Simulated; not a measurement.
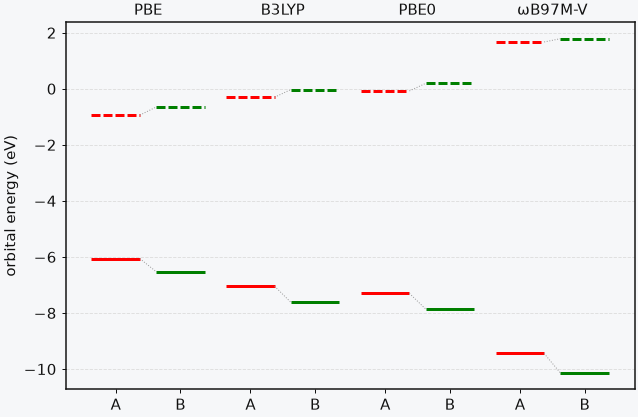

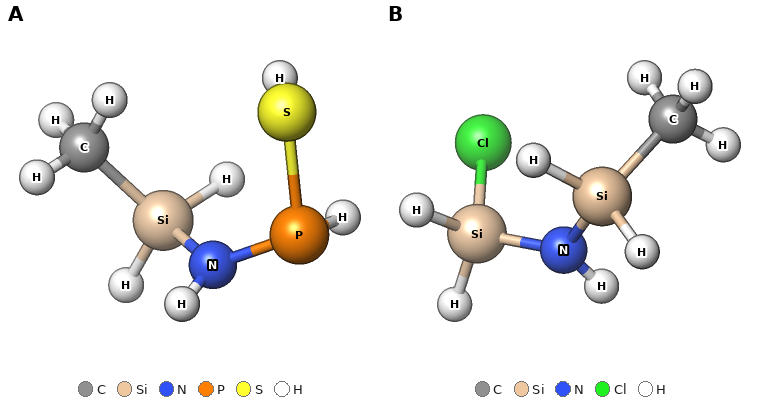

One change: A, CH₈NPSSi (SMILES C[SiH2]NPS), becomes B, CH₈ClNSi₂ (SMILES C[SiH2]N[SiH2]Cl). PH₂S (bound through P) on N is replaced by SiH₂Cl (bound through Si). HOMO (solid) and LUMO (dashed) computed in def2-TZVPP at PBE0-D4/def2-TZVP geometries, both minima by their frequencies, gas phase. Empty levels above zero depend strongly on the basis.

What does the change do to HOMO and LUMO?

PBE: the HOMO falls by 0.46 eV, the LUMO rises by 0.29 eV, and the separation goes from 5.12 to 5.87 eV. B3LYP: the HOMO falls by 0.57 eV, the LUMO rises by 0.27 eV, and the separation goes from 6.74 to 7.59 eV. PBE0: the HOMO falls by 0.56 eV, the LUMO rises by 0.27 eV, and the separation goes from 7.22 to 8.05 eV. ωB97M-V: the HOMO falls by 0.69 eV, the LUMO rises by 0.12 eV, and the separation goes from 11.11 to 11.92 eV.

Do the functionals agree on the effect?

They agree on the direction for both levels; the HOMO shift lies between −0.69 and −0.46 eV and the LUMO shift between 0.12 and 0.29 eV, while the separations themselves differ by up to 6.0 eV between functionals.

Caveats: one conformer of each flexible molecule.
